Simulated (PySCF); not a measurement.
# Ho⁺: atomic calculation

Ho⁺, configuration 1s2 2s2 2p6 3s2 3p6 3d10 4s2 4p6 4d10 4f10 5s2 5p6 6s1 7s1, multiplicity 7. Computed at this level: unrestricted HF, ANO-RCC-VTZP, spin-free X2C-1e, Gaussian nucleus (PySCF).

## Input
```python
from pyscf import gto, scf, dft, mp, cc
import basis_set_exchange as bse
mol = gto.M(atom="Ho 0 0 0", charge=1, spin=6, symmetry="D2h",
            basis=gto.basis.parse(bse.get_basis("ANO-RCC-VTZP", elements=["Ho"], fmt="nwchem")),
            nucmod="G")
mf = scf.UHF(mol).sfx2c1e()
mf.irrep_nelec = {'Ag': (11, 9), 'B1g': (2, 2), 'B2g': (2, 2), 'B3g': (2, 2), 'Au': (1, 0), 'B1u': (6, 4), 'B2u': (6, 6), 'B3u': (6, 5)}
mf.kernel()
```

The script is an equivalent of what the driver set up; the driver started from orbitals of its own, so the log can be shorter than this script's would be, and it computed the properties (radii, ⟨L²⟩, response) afterwards. It held the occupations shell by shell, which the script's counts by irreducible representation don't always enforce.

## The program's output (extracts)
```
damping factor = 0
level_shift factor = 0
DIIS = <class 'pyscf.scf.diis.CDIIS'>
diis_start_cycle = 1
diis_space = 10
diis_damp = 0
SCF conv_tol = 1e-09
SCF conv_tol_grad = None
number electrons alpha = 36  beta = 30
cycle= 1 E= -12610.4784556996  delta_E= -0.00967  |g|= 0.0342  |ddm|= 0.033
cycle= 2 E= -12610.4785381083  delta_E= -8.24e-05  |g|= 0.00402  |ddm|= 0.00445
cycle= 3 E= -12610.4785410598  delta_E= -2.95e-06  |g|= 0.00241  |ddm|= 0.00451
cycle= 4 E= -12610.4785412019  delta_E= -1.42e-07  |g|= 0.000548  |ddm|= 0.00586
cycle= 5 E= -12610.478543061  delta_E= -1.86e-06  |g|= 0.000839  |ddm|= 0.00691
cycle= 6 E= -12610.4785409045  delta_E= 2.16e-06  |g|= 0.000201  |ddm|= 0.00431
cycle= 7 E= -12610.4785411431  delta_E= -2.39e-07  |g|= 0.000208  |ddm|= 0.000996
cycle= 8 E= -12610.4785416323  delta_E= -4.89e-07  |g|= 0.000159  |ddm|= 0.0029
cycle= 9 E= -12610.4785423657  delta_E= -7.33e-07  |g|= 2.45e-05  |ddm|= 0.0089
cycle= 10 E= -12610.4785423743  delta_E= -8.62e-09  |g|= 6.59e-06  |ddm|= 0.000981
cycle= 11 E= -12610.4785423744  delta_E= -6e-11  |g|= 9.15e-07  |ddm|= 7.22e-05
converged SCF energy = -12610.4785423744  <S^2> = 12.003528  2S+1 = 7.001008
```

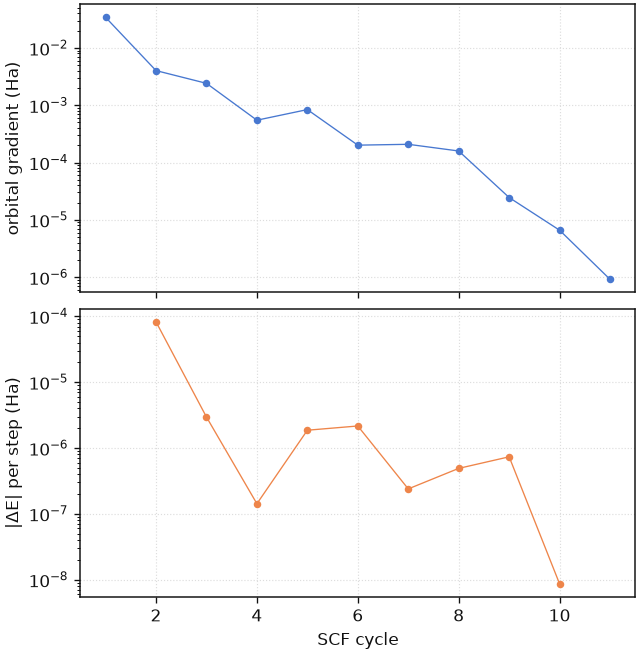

Fig. 1: Convergence: orbital gradient and change of the energy from step to step (the smallest changes aren't drawn) against the SCF cycle. The residual falls almost steadily, with no more than small rises or pauses. It goes from 0.034 to 9.2×10⁻⁷ in 11 steps.

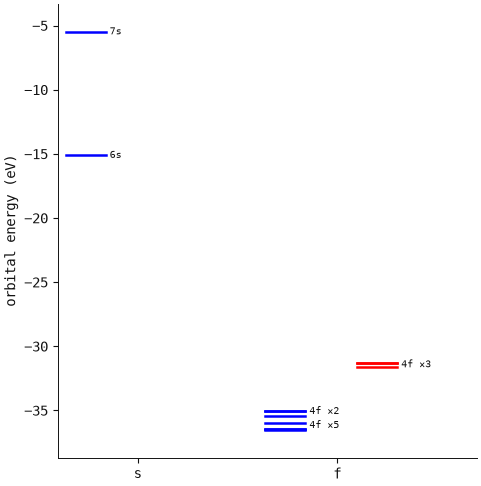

Fig. 2: Orbital energies of the mean field, from the top down to −36.5 eV, by angular momentum, α spin at the left of each column and β at the right; ×n counts the orbitals under one label. Empty levels that the record names by l alone aren't drawn. The highest filled orbital is 7s α at −5.47 eV, the lowest empty one s β at −7.74 eV.

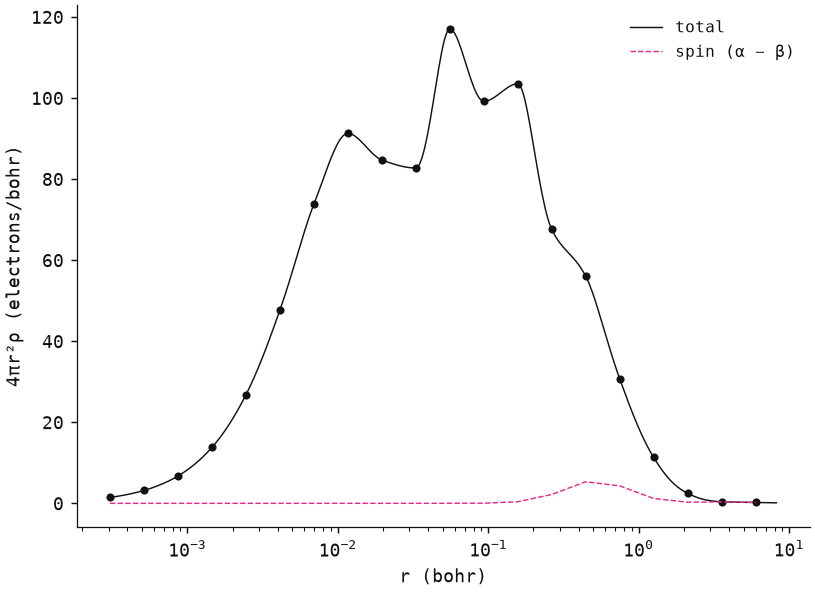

Fig. 3: Spherically averaged radial density 4πr²ρ of the mean field and its spin part; markers are the stored points, which are sparse, and the line is a monotone interpolation between them. The largest stored value is 117 electrons/bohr at r = 0.056 bohr. Root-mean-square radii of the shells: 4d 0.643, 4f 0.862, 5s 1.35, 5p 1.58, 6s 3.66, 7s 7.54 bohr.

## Results in brief

| quantity | value |
| --- | --- |
| outcome | converged |
| total energy | −12610.4785 hartree |
| ⟨S²⟩ | 12.004 |
| ⟨L²⟩ | 34.03 |
| SCF iterations | 11 |
| hardware | 1 CPU thread, shared host |
| CPU time | 40 s (integrals apart) |

## Notes

The driver held the occupations shell by shell, and empty d and p levels lie below the filled 7s. The script shown fixes the counts by irreducible representation only, so by itself it can fall to another configuration. Radii and densities are those of the two-component orbitals, without the picture-change correction, so the innermost s shells come out slightly too small (about 1 % for 1s near Z = 40, more for heavier atoms). This is not the ground configuration of the species. ⟨L²⟩ departs from that of the intended term, so the determinant mixes terms. Limits: unstable response matrix: no polarizability.
